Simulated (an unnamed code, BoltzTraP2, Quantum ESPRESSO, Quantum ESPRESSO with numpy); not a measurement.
# CsH (invented, NiAs type): band edges in two programs, part 2 of 4

How far can the band-edge numbers of CsH (invented, NiAs type) be trusted? Compute them twice, with different programs.

Quantum ESPRESSO 7.5 and the unnamed code; DFT PBEsol, scalar-relativistic, plane waves, PseudoDojo norm-conserving pseudopotentials.

So far, gap on the ground-state mesh (eV): step 2 (ground state, Quantum ESPRESSO) 2.00.

## 3. Bands over the whole zone, Quantum ESPRESSO

A mesh of 18×18×8 points at fixed density shows where the extrema lie and feeds the interpolation.

nscf.in reads:

```
&control
  verbosity = 'high'
   calculation = 'nscf'
   prefix = 'x'
   outdir = './tmp'
   pseudo_dir = './pseudo'
/
&system
  nbnd = 20
   ibrav = 0
   nat = 4
   ntyp = 2
   ecutwfc = 72.0
   occupations = 'fixed'
/
&electrons
  diago_full_acc = .true.
  diago_thr_init = 1.0d-9
   conv_thr = 1.0d-12
   mixing_beta = 0.7
   electron_maxstep = 100
/
ATOMIC_SPECIES
 Cs    132.9055  Cs.upf
 H       1.0080  H.upf
CELL_PARAMETERS angstrom
     4.279858540    0.000000000    0.000000000
    -2.139929270    3.706466221    0.000000000
     0.000000000    0.000000000    7.678451730
ATOMIC_POSITIONS crystal
 Cs     0.000000000   0.000000000   0.000000000
 Cs     0.000000000   0.000000000   0.500000000
 H      0.333333333   0.666666667   0.250000000
 H      0.666666667   0.333333333   0.750000000
K_POINTS automatic
 18 18 8 0 0 0
```

Started as:

```console
> OMP_NUM_THREADS=1 mpirun -n 4 pw.x -nk 4 -in nscf.in > nscf.out
```

What it wrote:

```text
[banner, memory and clock lines left out]
Program PWSCF v.7.5

     Atomic positions and unit cell read from directory:
     ./tmp/x.save/

     Message from routine setup:
     using ibrav=0 with symmetry is DISCOURAGED, use correct ibrav instead

     G-vector sticks info

     bravais-lattice index     =            0
     lattice parameter (alat)  =       8.0878  a.u.
     unit-cell volume          =     821.9771 (a.u.)^3
     number of atoms/cell      =            4
     number of atomic types    =            2
     number of electrons       =        20.00
     number of Kohn-Sham states=           20
     kinetic-energy cutoff     =      72.0000  Ry
     charge density cutoff     =     288.0000  Ry
     Exchange-correlation= PBESOL
                           (   1   4  10   8   0   0   0)

     celldm(1)=   8.087760  celldm(2)=   0.000000  celldm(3)=   0.000000
     celldm(4)=   0.000000  celldm(5)=   0.000000  celldm(6)=   0.000000

     crystal axes: (cart. coord. in units of alat)
               a(1) = (   1.000000   0.000000   0.000000 )
               a(2) = (  -0.500000   0.866025   0.000000 )
               a(3) = (   0.000000   0.000000   1.794090 )

     reciprocal axes: (cart. coord. in units 2 pi/alat)
               b(1) = (  1.000000  0.577350 -0.000000 )
               b(2) = (  0.000000  1.154701  0.000000 )
               b(3) = (  0.000000 -0.000000  0.557386 )

     PseudoPot. # 1 for Cs read from file:
     ./pseudo/Cs.upf
     Pseudo is Norm-conserving + core correction, Zval =  9.0
     Using radial grid of 2384 points,  8 beta functions with:
                l(1) =   0
                l(2) =   0
                l(3) =   1
                l(4) =   1
                l(5) =   2
                l(6) =   2
                l(7) =   3
                l(8) =   3

     PseudoPot. # 2 for H  read from file:
     ./pseudo/H.upf
     Pseudo is Norm-conserving, Zval =  1.0
     Using radial grid of 1180 points,  3 beta functions with:
                l(1) =   0
                l(2) =   0
                l(3) =   1

     atomic species   valence    mass     pseudopotential
     Cs                9.00   132.90550     Cs( 1.00)
     H                 1.00     1.00800     H ( 1.00)

     24 Sym. Ops., with inversion, found (12 have fractional translation)

   Cartesian axes

     site n.     atom                  positions (alat units)
         1        Cs     tau(   1) = (   0.0000000   0.0000000   0.0000000  )
         2        Cs     tau(   2) = (   0.0000000   0.0000000   0.8970450  )
         3        H      tau(   3) = (  -0.0000000   0.5773503   0.4485225  )
         4        H      tau(   4) = (   0.5000000   0.2886751   1.3455676  )

   Crystallographic axes

     site n.     atom                  positions (cryst. coord.)
         1        Cs     tau(   1) = (  0.0000000  0.0000000  0.0000000  )
         2        Cs     tau(   2) = (  0.0000000  0.0000000  0.5000000  )
         3        H      tau(   3) = (  0.3333333  0.6666667  0.2500000  )
         4        H      tau(   4) = (  0.6666667  0.3333333  0.7500000  )

     number of k points=   185
                       cart. coord. in units 2pi/alat
        k(    1) = (   0.0000000   0.0000000   0.0000000), wk =   0.0007716
        k(    2) = (   0.0000000   0.0000000   0.0696732), wk =   0.0015432
        k(    3) = (   0.0000000   0.0000000   0.1393464), wk =   0.0015432
        k(    4) = (   0.0000000   0.0000000   0.2090196), wk =   0.0015432
        k(    5) = (   0.0000000   0.0000000  -0.2786928), wk =   0.0007716
        k(    6) = (   0.0000000   0.0641500   0.0000000), wk =   0.0046296
        [...]

                       cryst. coord.
        k(    1) = (   0.0000000   0.0000000   0.0000000), wk =   0.0007716
        k(    2) = (   0.0000000   0.0000000   0.1250000), wk =   0.0015432
        k(    3) = (   0.0000000   0.0000000   0.2500000), wk =   0.0015432
        k(    4) = (   0.0000000   0.0000000   0.3750000), wk =   0.0015432
        k(    5) = (   0.0000000   0.0000000  -0.5000000), wk =   0.0007716
        k(    6) = (   0.0000000   0.0555556   0.0000000), wk =   0.0046296
        [...]

     Dense  grid:    67783 G-vectors     FFT dimensions: (  45,  45,  80)

     The potential is recalculated from file :
     ./tmp/x.save/charge-density

     Starting wfcs are   12 randomized atomic wfcs +    8 random wfcs

     Band Structure Calculation
     Davidson diagonalization with overlap

     Computing kpt #:     1  of    47 on this pool

     Computing kpt #:     2  of    47 on this pool

     Computing kpt #:     3  of    47 on this pool

     Computing kpt #:     4  of    47 on this pool

     Computing kpt #:     5  of    47 on this pool

     Computing kpt #:     6  of    47 on this pool

     Computing kpt #:     7  of    47 on this pool

     Computing kpt #:     8  of    47 on this pool

     Computing kpt #:     9  of    47 on this pool

     Computing kpt #:    10  of    47 on this pool

     Computing kpt #:    11  of    47 on this pool

     Computing kpt #:    12  of    47 on this pool

     Computing kpt #:    13  of    47 on this pool

     Computing kpt #:    14  of    47 on this pool

     Computing kpt #:    15  of    47 on this pool

     Computing kpt #:    16  of    47 on this pool

[...]
Computing kpt #:    40  of    47 on this pool

     Computing kpt #:    41  of    47 on this pool

     Computing kpt #:    42  of    47 on this pool

     Computing kpt #:    43  of    47 on this pool
     c_bands:  1 eigenvalues not converged

     Computing kpt #:    44  of    47 on this pool

     Computing kpt #:    45  of    47 on this pool

     Computing kpt #:    46  of    47 on this pool

     Computing kpt #:    47  of    47 on this pool

     ethr =  1.00E-09,  avg # of iterations = 66.6

     End of band structure calculation

          k = 0.0000 0.0000 0.0000 (  8463 PWs)   bands (ev):

   -17.8691 -17.7205  -5.4435  -4.2350  -4.2350  -4.0805  -4.0805  -3.9567
     1.8625   3.6110   6.1883   7.1741   8.6139   8.6139   9.6052   9.6052
     9.7722   9.7722   9.9639  10.6191

          k = 0.0000 0.0000 0.0697 (  8415 PWs)   bands (ev):

   -17.8637 -17.7264  -5.3966  -4.2293  -4.2293  -4.0866  -4.0866  -4.0275
     1.9283   3.5217   6.2961   7.2340   8.6416   8.6416   9.5495   9.5495
     9.8397   9.8397   9.8815  10.6333

          k = 0.0000 0.0000 0.1393 (  8421 PWs)   bands (ev):

   -17.8480 -17.7429  -5.2600  -4.2203  -4.2130  -4.2130  -4.1038  -4.1038
     2.1097   3.2930   6.5724   7.3623   8.7232   8.7232   9.4045   9.4045
     9.7452  10.0405  10.0405  10.6358

          k = 0.0000 0.0000 0.2090 (  8457 PWs)   bands (ev):

   -17.8243 -17.7675  -5.0464  -4.4880  -4.1884  -4.1884  -4.1293  -4.1293
     2.3710   2.9945   6.9222   7.4066   8.8534   8.8534   9.2155   9.2155
     9.7810  10.3692  10.3692  10.4811

     [... levels at further points cut ...]
          k = 0.3333 0.5774-0.2787 (  8526 PWs)   bands (ev):

   -17.6915 -17.6915  -4.8345  -4.8345  -4.7937  -4.7937  -4.5354  -4.5354
     3.1296   3.1296   7.0694   7.0694   8.9760   8.9760   9.3276   9.3276
     9.5071   9.5071  11.5345  11.5345

     highest occupied, lowest unoccupied level (ev):     3.7524    5.7522

     XML data file, pseudopotentials, collected wavefunctions
```

This step gave:

```
gap on the band mesh : 2.000 eV
```

## 4. Effective masses, Quantum ESPRESSO

Central differences along 13 directions give the curvature at each extremum. Two step lengths are used, which the caption names.

bands.in, as its differences from nscf.in of step 3:

```diff
@@ -2,3 +2,3 @@
   verbosity = 'high'
-   calculation = 'nscf'
+   calculation = 'bands'
    prefix = 'x'
@@ -34,3 +34,12 @@
  H      0.666666667   0.333333333   0.750000000
-K_POINTS automatic
- 18 18 8 0 0 0
+K_POINTS crystal
+ 212
+   0.000000000 -0.500000000  0.000000000 1
+   0.027246426 -0.513623213  0.000000000 1
+   0.000000000 -0.476403903  0.000000000 1
+   0.000000000 -0.500000000  0.048882542 1
+   0.019266132 -0.492948106  0.000000000 1
+   0.019266132 -0.526318026  0.000000000 1
+   0.019266132 -0.509633066  0.034565177 1
+   0.019266132 -0.509633066 -0.034565177 1
+      [... 204 more points cut here ...]
```

Started as:

```console
> OMP_NUM_THREADS=1 mpirun -n 4 pw.x -nk 4 -in bands.in > bands.out
```

What it wrote:

```text
[banner, memory and clock lines left out]
Program PWSCF v.7.5

     Atomic positions and unit cell read from directory:
     ./tmp/x.save/

     Message from routine setup:
     using ibrav=0 with symmetry is DISCOURAGED, use correct ibrav instead

     G-vector sticks info

     bravais-lattice index     =            0
     lattice parameter (alat)  =       8.0878  a.u.
     unit-cell volume          =     821.9771 (a.u.)^3
     number of atoms/cell      =            4
     number of atomic types    =            2
     number of electrons       =        20.00
     number of Kohn-Sham states=           20
     kinetic-energy cutoff     =      72.0000  Ry
     charge density cutoff     =     288.0000  Ry
     Exchange-correlation= PBESOL
                           (   1   4  10   8   0   0   0)

     celldm(1)=   8.087760  celldm(2)=   0.000000  celldm(3)=   0.000000
     celldm(4)=   0.000000  celldm(5)=   0.000000  celldm(6)=   0.000000

     crystal axes: (cart. coord. in units of alat)
               a(1) = (   1.000000   0.000000   0.000000 )
               a(2) = (  -0.500000   0.866025   0.000000 )
               a(3) = (   0.000000   0.000000   1.794090 )

     reciprocal axes: (cart. coord. in units 2 pi/alat)
               b(1) = (  1.000000  0.577350 -0.000000 )
               b(2) = (  0.000000  1.154701  0.000000 )
               b(3) = (  0.000000 -0.000000  0.557386 )

     PseudoPot. # 1 for Cs read from file:
     ./pseudo/Cs.upf
     Pseudo is Norm-conserving + core correction, Zval =  9.0
     Using radial grid of 2384 points,  8 beta functions with:
                l(1) =   0
                l(2) =   0
                l(3) =   1
                l(4) =   1
                l(5) =   2
                l(6) =   2
                l(7) =   3
                l(8) =   3

     PseudoPot. # 2 for H  read from file:
     ./pseudo/H.upf
     Pseudo is Norm-conserving, Zval =  1.0
     Using radial grid of 1180 points,  3 beta functions with:
                l(1) =   0
                l(2) =   0
                l(3) =   1

     atomic species   valence    mass     pseudopotential
     Cs                9.00   132.90550     Cs( 1.00)
     H                 1.00     1.00800     H ( 1.00)

     24 Sym. Ops., with inversion, found (12 have fractional translation)

   Cartesian axes

     site n.     atom                  positions (alat units)
         1        Cs     tau(   1) = (   0.0000000   0.0000000   0.0000000  )
         2        Cs     tau(   2) = (   0.0000000   0.0000000   0.8970450  )
         3        H      tau(   3) = (  -0.0000000   0.5773503   0.4485225  )
         4        H      tau(   4) = (   0.5000000   0.2886751   1.3455676  )

   Crystallographic axes

     site n.     atom                  positions (cryst. coord.)
         1        Cs     tau(   1) = (  0.0000000  0.0000000  0.0000000  )
         2        Cs     tau(   2) = (  0.0000000  0.0000000  0.5000000  )
         3        H      tau(   3) = (  0.3333333  0.6666667  0.2500000  )
         4        H      tau(   4) = (  0.6666667  0.3333333  0.7500000  )

     number of k points=   212
                       cart. coord. in units 2pi/alat
        k(    1) = (   0.0000000  -0.5773503   0.0000000), wk =   0.0094340
        k(    2) = (   0.0272464  -0.5773503   0.0000000), wk =   0.0094340
        k(    3) = (   0.0000000  -0.5501038   0.0000000), wk =   0.0094340
        k(    4) = (   0.0000000  -0.5773503   0.0272464), wk =   0.0094340
        k(    5) = (   0.0192661  -0.5580841   0.0000000), wk =   0.0094340
        k(    6) = (   0.0192661  -0.5966164   0.0000000), wk =   0.0094340
        [...]

                       cryst. coord.
        k(    1) = (   0.0000000  -0.5000000   0.0000000), wk =   0.0094340
        k(    2) = (   0.0272464  -0.5136232   0.0000000), wk =   0.0094340
        k(    3) = (   0.0000000  -0.4764039   0.0000000), wk =   0.0094340
        k(    4) = (   0.0000000  -0.5000000   0.0488825), wk =   0.0094340
        k(    5) = (   0.0192661  -0.4929481   0.0000000), wk =   0.0094340
        k(    6) = (   0.0192661  -0.5263180   0.0000000), wk =   0.0094340
        [...]

     Dense  grid:    67783 G-vectors     FFT dimensions: (  45,  45,  80)

     The potential is recalculated from file :
     ./tmp/x.save/charge-density

     Starting wfcs are   12 randomized atomic wfcs +    8 random wfcs

     Band Structure Calculation
     Davidson diagonalization with overlap

     Computing kpt #:     1  of    53 on this pool

     Computing kpt #:     2  of    53 on this pool

     Computing kpt #:     3  of    53 on this pool

     Computing kpt #:     4  of    53 on this pool
     c_bands:  1 eigenvalues not converged

     Computing kpt #:     5  of    53 on this pool

     Computing kpt #:     6  of    53 on this pool

     Computing kpt #:     7  of    53 on this pool

     Computing kpt #:     8  of    53 on this pool

     Computing kpt #:     9  of    53 on this pool

     Computing kpt #:    10  of    53 on this pool

     Computing kpt #:    11  of    53 on this pool

     Computing kpt #:    12  of    53 on this pool

     Computing kpt #:    13  of    53 on this pool

     Computing kpt #:    14  of    53 on this pool

     Computing kpt #:    15  of    53 on this pool

     Computing kpt #:    16  of    53 on this pool

[...]
c_bands:  1 eigenvalues not converged

[...]
c_bands:  1 eigenvalues not converged

[...]
c_bands:  1 eigenvalues not converged

[...]
Computing kpt #:    46  of    53 on this pool

     Computing kpt #:    47  of    53 on this pool

     Computing kpt #:    48  of    53 on this pool

     Computing kpt #:    49  of    53 on this pool

     Computing kpt #:    50  of    53 on this pool

     Computing kpt #:    51  of    53 on this pool

     Computing kpt #:    52  of    53 on this pool

     Computing kpt #:    53  of    53 on this pool

     ethr =  1.00E-09,  avg # of iterations = 64.5

     End of band structure calculation

          k = 0.0000-0.5774 0.0000 (  8480 PWs)   bands (ev):

   -17.7725 -17.6317  -5.2409  -5.1616  -4.9230  -4.4495  -4.2748  -3.8460
     2.4044   3.7524   5.7522   7.1592   7.5930   8.6096   9.0683  10.1981
    10.9551  11.8312  12.2500  12.3554

          k = 0.0272-0.5774 0.0000 (  8492 PWs)   bands (ev):

   -17.7723 -17.6316  -5.2388  -5.1610  -4.9211  -4.4549  -4.2791  -3.8458
     2.4109   3.7455   5.7640   7.1764   7.5942   8.5103   9.1814  10.2025
    10.9173  11.7362  12.3245  12.3297

          k = 0.0000-0.5501 0.0000 (  8490 PWs)   bands (ev):

   -17.7731 -17.6322  -5.2369  -5.1625  -4.9189  -4.4484  -4.2738  -3.8467
     2.4091   3.7399   5.7684   7.1637   7.5934   8.6139   9.0676  10.2054
    10.9046  11.8173  12.1225  12.3581

          k = 0.0000-0.5774 0.0272 (  8482 PWs)   bands (ev):

   -17.7717 -17.6326  -5.2386  -5.1554  -4.9250  -4.4486  -4.2758  -3.8554
     2.4115   3.7426   5.7614   7.1561   7.6121   8.6202   9.0603  10.2105
    10.9344  11.8352  12.0144  12.5847

     [... levels at further points cut ...]
          k = 0.0118-0.0118-0.0118 (  8448 PWs)   bands (ev):

   -17.8688 -17.7205  -5.4416  -4.2373  -4.2353  -4.0827  -4.0811  -3.9585
     1.8679   3.6058   6.1967   7.1784   8.6059   8.6186   9.5955   9.6075
     9.7657   9.7703   9.9536  10.6420

     XML data file, pseudopotentials, collected wavefunctions
```

This step gave:

* gap: 2.000 eV
* least direct gap at the extrema: 2.000 eV

Principal masses from central differences at 0.008 and 0.03 1/Å; none where several bands meet, where no mass tensor could be fitted or where the gap at the point is too small for a parabola; 0.04 and 0.08 1/Å away from Γ, where the plane-wave count jumps with k. Band extrema:

```tsv
band	point	k1	k2	k3	valleys in the zone	degeneracy	E - E_VBM (eV)	direct gap there (eV)	m1 (m_e)	m2 (m_e)	m3 (m_e)	DOS mass of one valley (m_e)	conductivity mass (m_e)	non-parabolicity (1/eV)
conduction	M	0	-0.5	0	3	1	2	2	0.377	0.518	0.663	0.506	0.492	-
conduction	Γ	0	0	0	1	1	2.436	2.577	0.354	0.437	0.437	0.407	0.405	-
valence	M	0	-0.5	0	3	1	0	2	0.487	0.623	0.883	0.645	0.626	-
valence	Γ	0	0	0	1	1	-0.1414	2.577	0.427	0.879	0.879	0.691	0.65	-
```

Cartesian directions of the cell. Directional masses, by row:

```tsv
band	point	branch from the edge	offset from the edge (eV)	m along 100 (m_e)	m along 010 (m_e)	m along 001 (m_e)	m along 110 (m_e)	m along 101 (m_e)	m along 011 (m_e)	m along 111 (m_e)
conduction	M	1	0	0.518	0.376	0.663	0.436	0.581	0.481	0.492
conduction	Γ	1	0	0.437	0.436	0.354	0.437	0.391	0.391	0.405
valence	M	1	0	0.882	0.487	0.621	0.627	0.731	0.548	0.627
valence	Γ	1	0	0.879	0.878	0.427	0.879	0.574	0.574	0.651
```

The refined gap is 2.000 eV, within a few meV of the value on the ground-state mesh. Spin–orbit coupling is left out, and with these heavy atoms it can move the edges and change the masses.

## 5. Transport from the interpolated bands, Quantum ESPRESSO

The bands are interpolated by star functions and summed on a fine mesh. With rigid bands and one relaxation time τ, the Seebeck coefficient is free of τ and the conductivities scale with it.

This step: DFT PBEsol, scalar-relativistic, plane waves, PseudoDojo norm-conserving pseudopotentials (Quantum ESPRESSO with numpy post-processing).

Numbers from this step:

* hole density-of-states mass at 300 K: 1.42 m_e, all valleys
* electron density-of-states mass at 300 K: 1.09 m_e, all valleys; rough where light
* gap used: 2.000 eV

Mean of the diagonal. Table of Seebeck coefficient by n-type doping:

```tsv
n-type doping (cm^-3)	300 K (μV/K)	600 K (μV/K)	900 K (μV/K)
1.0e17	-701	-790	-845
1.0e18	-503	-592	-647
3.0e18	-409	-497	-552
1.0e19	-307	-394	-449
3.0e19	-217	-301	-355
1.0e20	-129	-204	-256
3.0e20	-68.6	-126	-172
1.0e21	-34.9	-69.4	-101
```

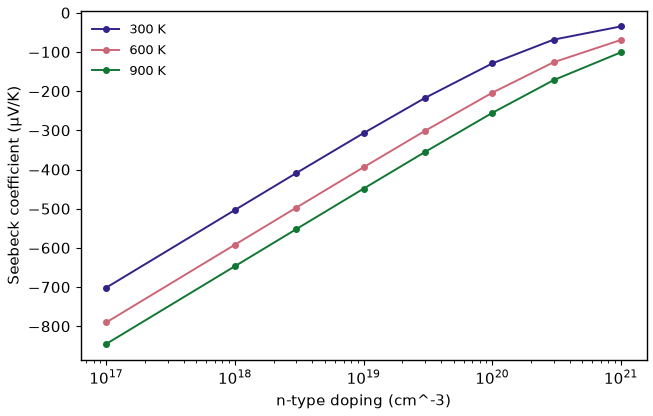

Seebeck coefficient, plotted against n-type doping.

Mean of the diagonal. Seebeck coefficient against p-type doping:

```tsv
p-type doping (cm^-3)	300 K (μV/K)	600 K (μV/K)	900 K (μV/K)
1.0e17	736	833	895
1.0e18	537	635	697
3.0e18	443	540	602
1.0e19	341	437	499
3.0e19	250	344	405
1.0e20	158	246	305
3.0e20	92.2	165	218
1.0e21	50.4	97.8	136
```

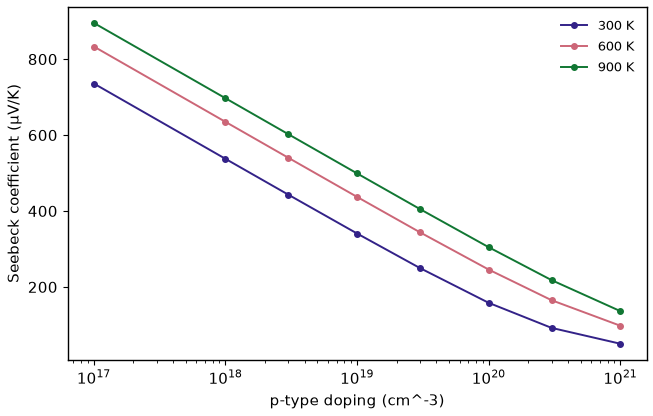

Seebeck coefficient against p-type doping.

Settings: bands on 18×18×8 points, 1205 star functions (5 a point), sums on 105×105×50; no shift of the gap.

The thermal density-of-states mass of electrons, 1.1 mₑ, agrees with 1.0 mₑ from the curvature and the valley count.

(Part 2 of 4 ends here.)

[Launcher and loader lines and one remark on files are left out of these logs.]

[Logs are printed without paths, hosts, clocks, repeated set-up lines and the standing remarks that a program may print on its own settings, such as how far it seeks lower states.]

[Hosts, paths, dates, database ids (printed as entryN), source tags and the programs' standing remarks are cut or masked in the printed files.]
